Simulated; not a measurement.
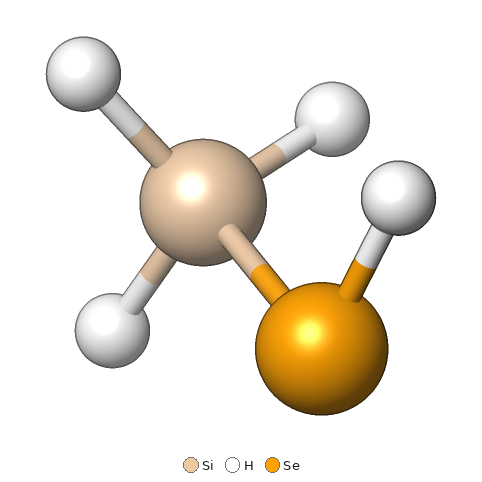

Computed geometry: PBE0-D4/def2-TZVP optimisation. Properties computed with RKS PBE0-D4/def2-TZVP.

Q: Give the harmonic zero-point energy at this level.

A: 85.9 kJ/mol.

Q: Give the dipole moment at this level.

A: 0.89 D.

Timing: the PBE0-D4/def2-TZVP vibrational analysis behind this (6 atoms in its input) took 70 s on 4 threads of AMD EPYC. The host was shared with other jobs. The program was a development build.
